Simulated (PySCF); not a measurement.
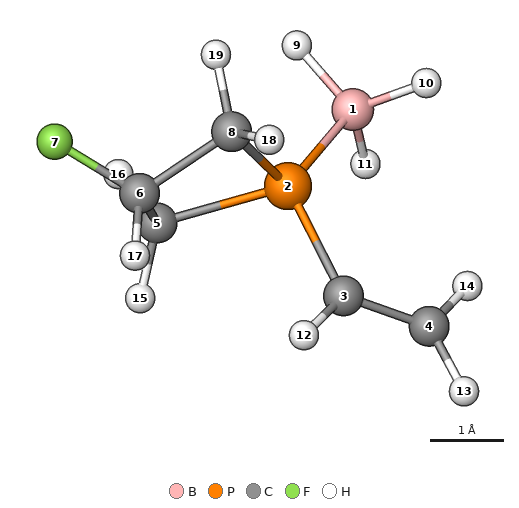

*The structure as given in the input (ball-and-stick view, seen at a tilt; atoms are numbered from 1 in the order of the input).*

Bond lengths as drawn: B–H 1.19 Å, B–P 1.92 Å, C–C 1.32 to 1.53 Å, C–F 1.38 Å, C–H 1.08 to 1.09 Å and C–P 1.81 to 1.87 Å.

Run report: C5H11BFP, NMR shielding calculation

The run: NMR shielding calculation of C5H11BFP. Method and program: GIAO PBE0/pcSseg-1 NMR shielding, non-relativistic, gas phase (PySCF 2.14.0).

The geometry comes from this level: GFN2-xTB. Figures and captions count atoms from 1; the log counts them from 0 in places.

Input file
```
{"job": {"kind": "nmr", "xc": "PBE0", "basis": "pcSseg-1"}, "charge": 0, "multiplicity": 1}
B      0.245857     2.302003    -0.299342
P      0.051006     0.400039    -0.137227
C      1.497467    -0.694647    -0.162131
C      2.715285    -0.200758    -0.321074
C     -1.189538    -0.586007    -1.126759
C     -1.620651    -1.348268     0.130593
F     -2.984479    -1.480749     0.247470
C     -1.011824    -0.402817     1.171208
H     -0.871111     2.709720    -0.276853
H      0.896826     2.621546     0.644899
H      0.799766     2.465659    -1.340265
H      1.324223    -1.758203    -0.045693
H      3.594565    -0.825137    -0.343149
H      2.865357     0.861040    -0.433027
H     -0.828552    -1.189553    -1.957371
H     -1.991988     0.065077    -1.475212
H     -1.219340    -2.365808     0.179430
H     -0.523691    -0.870528     2.024149
H     -1.758982     0.306644     1.528057
```

The first line tells a small driver script what to run in PySCF; the rest is the geometry in Å.

Launch command:
```bash
OMP_NUM_THREADS=1 python <driver script> task.json out
```

The program's output
```
coarse grid: 16048 points
cycle   1  E = -662.4435386553  dE =  9.484e-01  |g| = 6.316e-01  |ddm| = 3.865e+00
cycle   2  E = -662.4167670491  dE =  2.677e-02  |g| = 7.829e-01  |ddm| = 1.315e+00
cycle   3  E = -662.5354602515  dE = -1.187e-01  |g| = 1.249e-01  |ddm| = 7.092e-01
cycle   4  E = -662.5386056220  dE = -3.145e-03  |g| = 3.279e-02  |ddm| = 1.216e-01
cycle   5  E = -662.5388081084  dE = -2.025e-04  |g| = 1.579e-02  |ddm| = 3.611e-02
cycle   6  E = -662.5388708548  dE = -6.275e-05  |g| = 2.675e-03  |ddm| = 1.478e-02
cycle   7  E = -662.5388723063  dE = -1.452e-06  |g| = 8.114e-04  |ddm| = 2.902e-03
final grid: 149872 points
cycle   8  E = -662.5949766465  dE = -5.111e-05  |g| = 9.450e-03  |ddm| = 4.040e-02
cycle   9  E = -662.5949689917  dE =  7.655e-06  |g| = 1.158e-02  |ddm| = 1.602e-02
cycle  10  E = -662.5949985002  dE = -2.951e-05  |g| = 1.531e-03  |ddm| = 8.672e-03
cycle  11  E = -662.5949989707  dE = -4.705e-07  |g| = 2.375e-04  |ddm| = 1.423e-03
cycle  12  E = -662.5949989784  dE = -7.699e-09  |g| = 1.226e-04  |ddm| = 2.752e-04
cycle  13  E = -662.5949989823  dE = -3.893e-09  |g| = 3.053e-05  |ddm| = 1.364e-04
cycle  14  E = -662.5949989825  dE = -2.117e-10  |g| = 9.616e-06  |ddm| = 3.350e-05
```

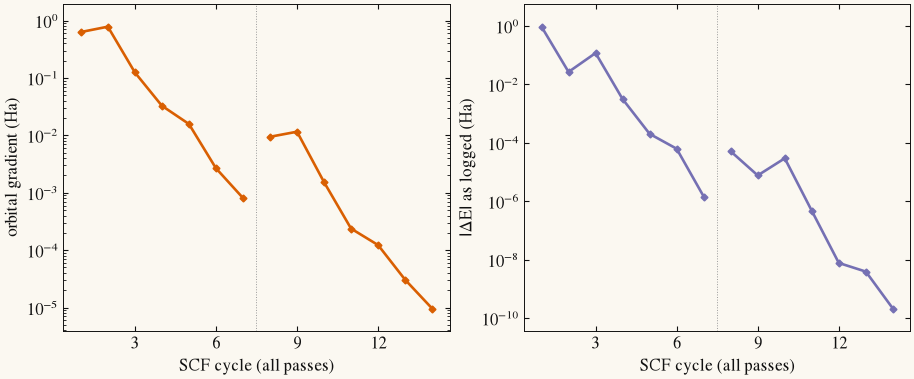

*Convergence of the self-consistent field: orbital gradient and size of the energy change against the SCF cycle. The dotted line marks the change from a coarse to the final integration grid.*

The first 7 cycles use a coarse grid, the final grid takes over at cycle 8, and the field converges after 14 cycles in all.

```
converged SCF energy = -662.5949989825

GIAO shielding tensors (ppm)
atom      isotropic    diamagn.    paramagn.     s11        s22        s33       span
  0 B      150.243     189.587     -39.344    145.784    146.607    158.338     12.554
  1 P      341.675     967.400    -625.725    258.612    312.386    454.028    195.416
  2 C       45.712     263.563    -217.851    -67.639     52.616    152.161    219.800
  3 C       41.039     254.107    -213.067    -85.171     38.593    169.696    254.868
  4 C      147.134     256.253    -109.118    128.455    140.394    172.555     44.100
  5 C       99.852     249.568    -149.716     66.049     81.853    151.656     85.607
  6 F      336.906     468.406    -131.500    267.732    366.100    376.887    109.155
  7 C      147.533     255.629    -108.096    128.826    140.835    172.937     44.111
  8 H       30.787      29.685       1.102     26.961     30.206     35.193      8.233
  9 H       30.808      29.509       1.299     27.603     28.993     35.829      8.226
 10 H       30.779      29.495       1.284     27.500     29.084     35.752      8.252
 11 H       25.122      33.324      -8.202     23.022     23.114     29.230      6.208
 12 H       25.071      28.426      -3.354     21.891     24.460     28.864      6.973
 13 H       25.003      31.404      -6.401     21.207     23.283     30.520      9.314
 14 H       29.075      31.511      -2.436     25.877     26.666     34.680      8.803
 15 H       28.828      31.754      -2.926     25.897     27.782     32.805      6.908
 16 H       26.257      31.425      -5.167     21.923     28.043     28.805      6.882
 17 H       29.079      31.686      -2.607     25.877     26.640     34.720      8.842
 18 H       28.830      31.810      -2.980     25.894     27.802     32.794      6.899
```

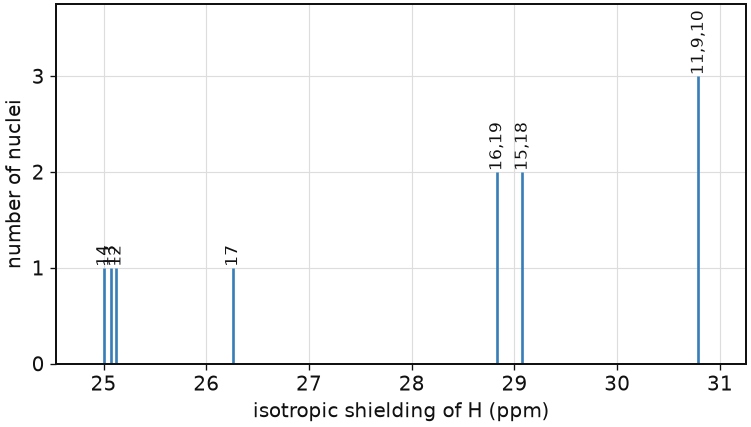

*Isotropic shieldings of the hydrogen nuclei in this fixed geometry, labelled by atom number; shielding grows to the right, so chemical shift grows to the left.*

The least shielded is H14 (25.0 ppm), the most shielded H10 (30.8 ppm).

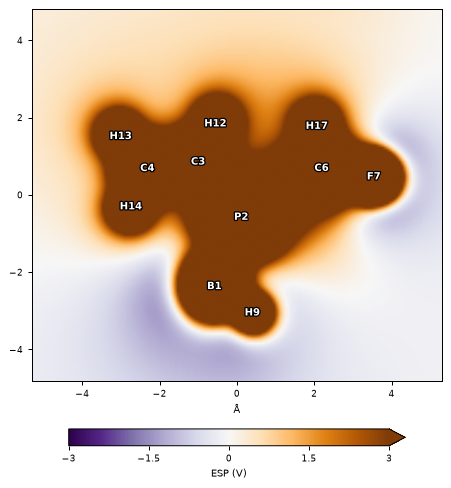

*Electrostatic potential on the plane of atoms C3, C4 and H13.*

The section cuts through B, P, C, F and H sites.

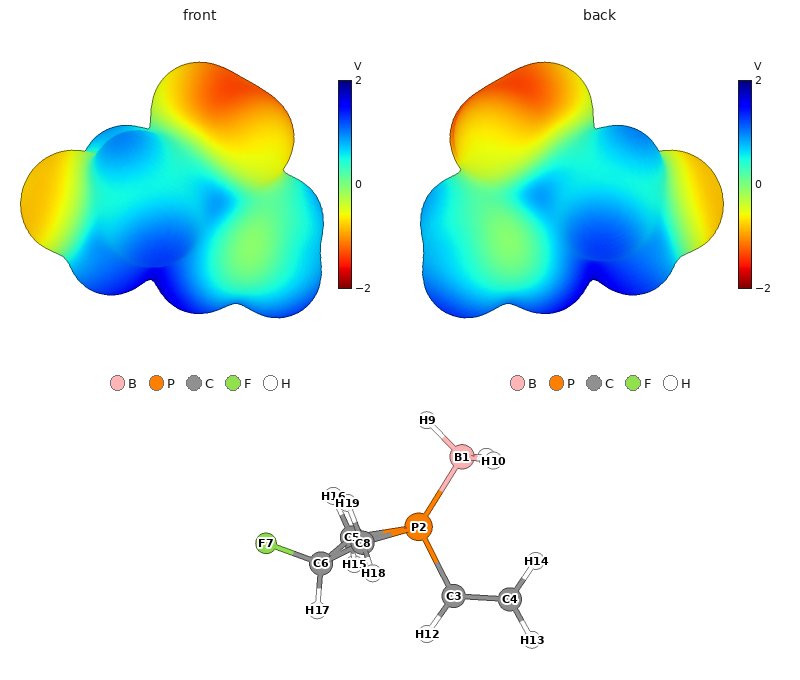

*The molecular electrostatic potential painted on the density surface at 0.002 e/bohr³, seen face on and from behind; the colour scale runs from red (negative) to blue (positive). The bare structure is drawn below in the same view.*

Its dipole moment is 4.55 D.

Summary

```tsv
quantity	value
outcome	converged
total energy	−662.594999 hartree
HOMO	−8.27 eV
LUMO	−1.10 eV
dipole moment	4.55 D
isotropic shielding, B	150.2 ppm
isotropic shielding, P	341.7 ppm
isotropic shielding, C	41.0 to 147.5 ppm
isotropic shielding, F	336.9 ppm
isotropic shielding, H	25.0 to 30.8 ppm
hardware	1 CPU thread, shared host
wall time	38 s
peak memory	0.88 GiB
```

Hardware used: one thread of Arm Neoverse V2. The machine was shared with other jobs.
